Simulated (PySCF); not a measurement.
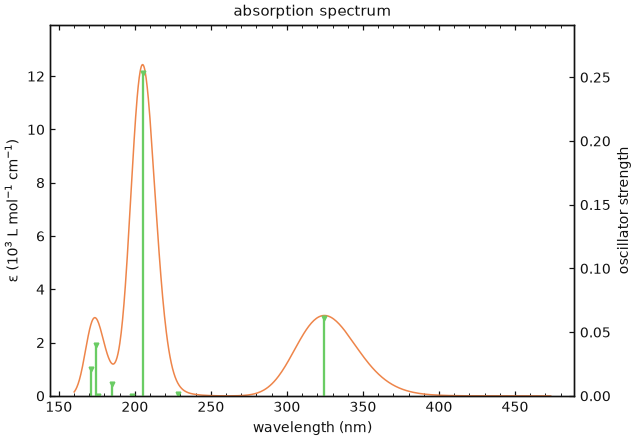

Computed absorption of C₃H₄BClO₂, SMILES ClC1=CC=[O+][BH2-]O1. Vertical TDDFT excitations, ωB97X-D/def2-SVPD, PySCF, at a GFN2-xTB geometry (no frequency check), gas phase. Only the first 8 singlet excitations are included; each is broadened by a Gaussian of 1/e half-width 0.33 eV. Sticks give oscillator strengths (right axis).

### Where is the lowest singlet, and is it bright?

S1 lies at 3.82 eV (325 nm) with f = 0.062, mainly HOMO → LUMO (99 %); it is bright.

### Which of the computed transitions is the brightest, and what character does the calculation give it?

S3 at 6.04 eV (205 nm), f = 0.253, mainly HOMO−1 → LUMO (97 %).

Caveats: the tight-binding geometry is rougher than a DFT one and adds to the error; core orbitals are frozen in the response.

Timing: the TDDFT wB97X-D/def2-SVPD run behind this (11 atoms in its input) took 53 s (wall time) on one thread of Arm Neoverse N1, with a peak memory of 0.81 GiB. The host was shared, so the time is rough.
